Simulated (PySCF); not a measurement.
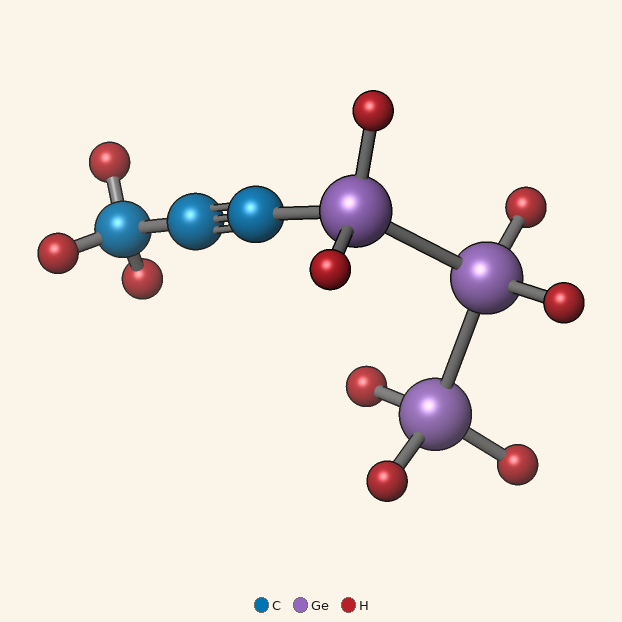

A ball-and-stick model of a molecule. Double and triple bonds are drawn as two and three sticks.

Computed geometry: PBE0-D3(BJ)/def2-SVP optimisation. No frequency run is at hand to confirm it as a minimum.

Description:

Formula C₃H₁₀Ge₃. Its SMILES string is `CC#[C][GeH2][GeH2][GeH3]`. Among its groups: alkyne. The point group is C1. Coordination: 1 C tetrahedral; 2 C linear; 3 Ge tetrahedral.

Cost: the PBE0-D3(BJ)/def2-SVP geometry optimisation behind this (16 atoms in its input) took 5.5 min of wall time on one thread of Arm Neoverse V2, with a peak memory of 1.1 GiB. The host was shared, so the time is rough.
